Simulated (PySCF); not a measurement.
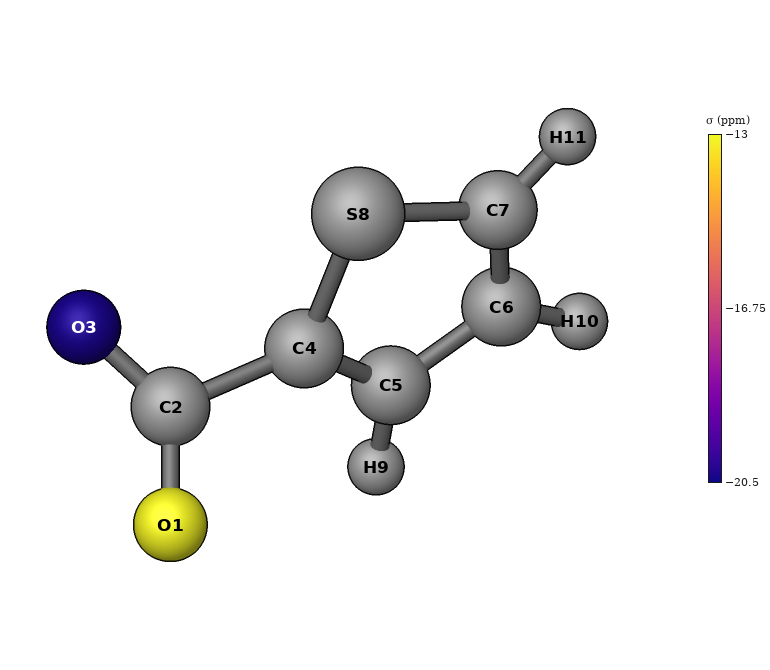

Atoms are coloured by their isotropic NMR shieldings (O only, the others grey). The species has charge −1 and is a spin singlet. Geometry: an image of a reaction path computed with GFN2-xTB, not a minimum. Properties computed with GIAO PBE0/pcSseg-1 NMR shielding, non-relativistic, gas phase (PySCF 2.14.0).

Give the isotropic NMR shieldings of the O atoms atom by atom.

```json
{"atom": "O1", "σ (ppm)": "−13.1"}
{"atom": "O3", "σ (ppm)": "−20.3"}
```

Run time: the PBE0/pcSseg-1 NMR shielding run behind this (11 atoms in its input) needed 14 s of wall time on one thread of Arm Neoverse V2, with a peak memory of 0.76 GiB. The host was shared with other jobs, which can slow a run.
